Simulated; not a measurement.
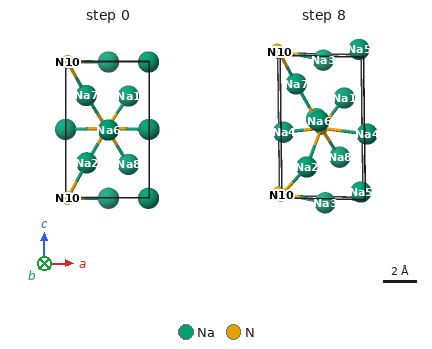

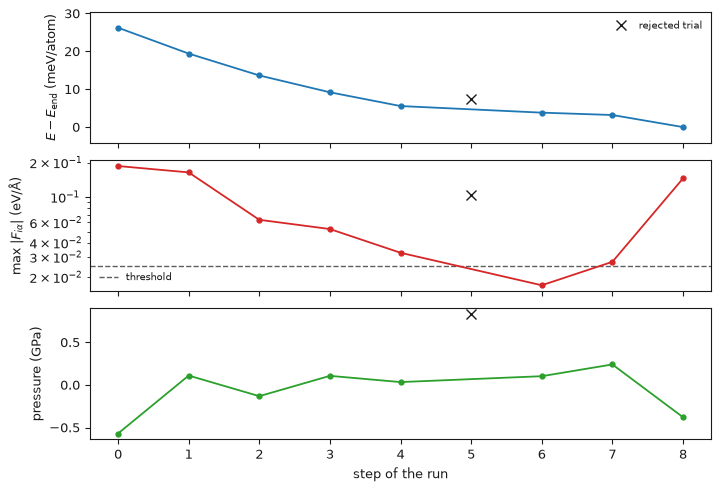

First and last geometry of a relaxation of crystalline Na4N (a generated structure, set up in P1) (coarse preliminary run), with the history of the run. Style: ball-and-stick. Shown: the cell of the calculation, along the b axis.

Computed with an electronic-structure code, DFT PBE, scalar-relativistic, plane waves, PAW. (plane-wave cutoff 420 eV; k-point mesh 4 × 4 × 4; occupations gaussian; smearing width 0.2 eV; no spin polarisation; cell and atoms relaxed; force threshold 0.025 eV/Å; at most 60 steps)

> What do the curves and the structures tell?

The run was cut off at its time limit before the relaxation converged, so the last structure is only a point on the way. Over 7 accepted moves (8 points after the start) the energy falls by 26.2 meV per atom. The largest force component goes from 0.19 to 0.15 eV/Å. Pressure: −0.57 GPa at the start and −0.38 GPa at the end. The line search rejected the trial step at point 5 of the run. The largest moves relative to the cell, 0.59 Å, are those of Na atoms. Largest moves by element: Na 0.59 Å, N 0.25 Å. The volume changes by +3.2 %, with a 5.403 → 5.449 Å (+0.9 %), b 5.386 → 5.377 Å (−0.2 %), c 8.338 → 8.729 Å (+4.7 %), α 89.4° → 86.5°, β 90.2° → 92.6°, γ 109.1° → 112.1°. Some distances before and after: N–Na 2.675 → 3.288 Å, N–Na 2.550 → 3.146 Å, N–Na 2.665 → 3.188 Å, N–Na 2.604 → 3.067 Å. Bond angles that change, for instance: Na–N–Na 108.4° → 134.5°, Na–N–Na 106.2° → 129.9°, N–Na–N 177.7° → 157.1°. The space group stays P1 (No. 1). The run took 5.5 min on 1 thread of AMD EPYC 7R43 64-Core Processor (Zen 3), on a shared host, peak memory 0.63 GiB.

| step | E − E(0), meV/atom | largest force component, eV/Å | pressure, GPa | volume, Å³/atom | note |
| --- | --- | --- | --- | --- | --- |
| 0 | 0.00 | 0.1866 | -0.57 | 22.920 |  |
| 1 | -6.83 | 0.1642 | 0.11 | 22.093 |  |
| 2 | -12.60 | 0.0633 | -0.13 | 22.218 |  |
| 3 | -17.05 | 0.0526 | 0.11 | 21.768 |  |
| 4 | -20.68 | 0.0326 | 0.03 | 22.211 |  |
| 5 | -18.95 | 0.1034 | 0.83 | 21.913 | rejected |
| 6 | -22.43 | 0.0170 | 0.10 | 22.511 |  |
| 7 | -23.05 | 0.0272 | 0.24 | 23.035 |  |
| 8 | -26.24 | 0.1454 | -0.38 | 23.648 |  |
